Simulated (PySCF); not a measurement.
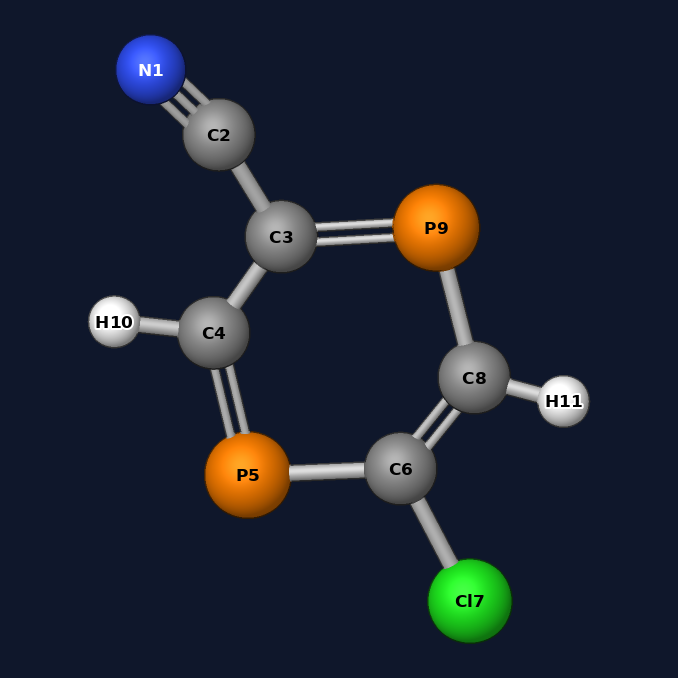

The questions are on isotropic NMR shieldings of the H atoms. Geometry: a frame of a GFN2-xTB molecular-dynamics simulation, not a minimum. Method: GIAO PBE0/pcSseg-1 NMR shielding, non-relativistic, gas phase (PySCF 2.14.0).

Give the isotropic NMR shieldings of the H atoms atom by atom.

| atom | σ (ppm) |
| --- | --- |
| H10 | 21.56 |
| H11 | 22.09 |

The PBE0/pcSseg-1 NMR shielding run behind this (11 atoms in its input) needed 20 s on one thread (processor not recorded).
